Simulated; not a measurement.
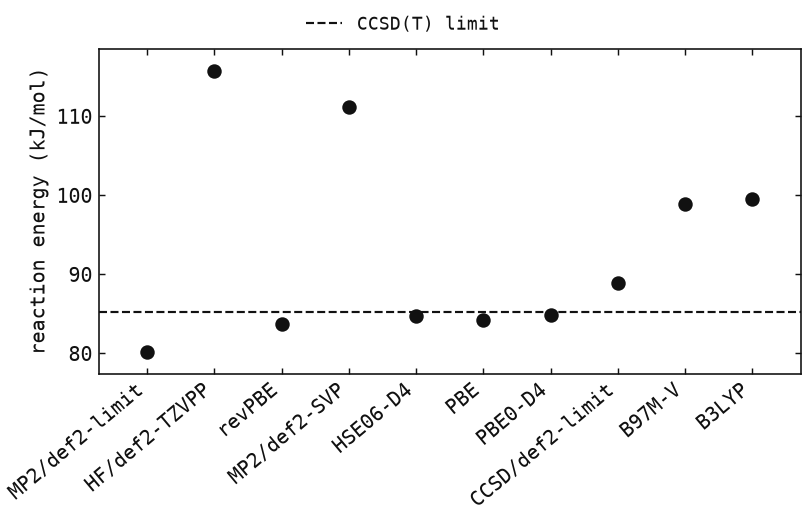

Electronic reaction energy of BHF₂ (FBF) + H₂Se ([SeH2]) → BH₂SeF (FB[SeH]) + HF (F) (SMILES in brackets) at several levels (functionals in def2-TZVPP unless a basis is named), isolated molecules at PBE0-D4 triple-zeta geometries, minima by their frequencies, no zero-point or thermal terms. The line is frozen-core CCSD(T) at the basis limit (MP2 extrapolated from triple and quadruple zeta, plus CCSD(T) less MP2 in a smaller set). No dispersion term is added to revPBE, PBE and B3LYP. The distance of MP2/def2-SVP to the limit includes basis error. The limit lies 5.5 kJ/mol from CCSD(T)/def2-TZVPP, so the line itself is uncertain by a part of that.

Which level comes closest to the line (CCSD(T) limit), and which misses most?

Answer. Closest PBE0-D4 (84.9 kJ/mol), against 85.2 kJ/mol; farthest HF/def2-TZVPP (115.7 kJ/mol).

Give the values.

Answer.
```tsv
level	kJ/mol	less CCSD(T) limit
MP2/def2-limit	80.2	−5.0
HF/def2-TZVPP	115.7	30.5
revPBE	83.7	−1.5
MP2/def2-SVP	111.1	25.9
HSE06-D4	84.7	−0.5
PBE	84.2	−1.0
PBE0-D4	84.9	−0.3
CCSD/def2-limit	88.9	3.7
B97M-V	98.9	13.7
B3LYP	99.6	14.4
CCSD(T) limit	85.2	0.0
```

Known limits of this run: no scalar relativity up to krypton; outer-core shells are correlated without core-valence functions, which makes the correlated values less sure.
